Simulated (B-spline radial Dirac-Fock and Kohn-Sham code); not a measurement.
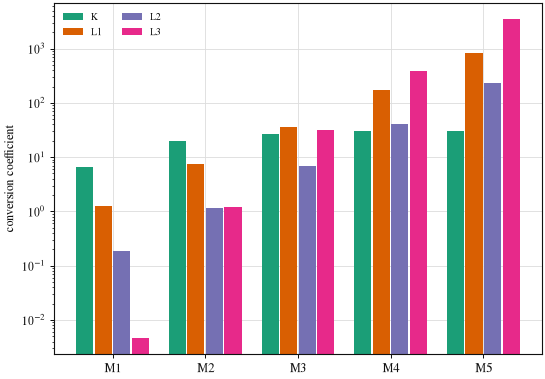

Internal conversion coefficients by shell for magnetic multipoles at a transition energy of 182 keV (K and L shells). It refers to fermium (Z = 100). Method: a Dirac–Hartree–Slater potential of the neutral atom, no hole, surface-current nucleus (computed with a radial B-spline solver).

What are the L1 : L2 : L3 ratios for M2?

6.42 : 0.959 : 1.
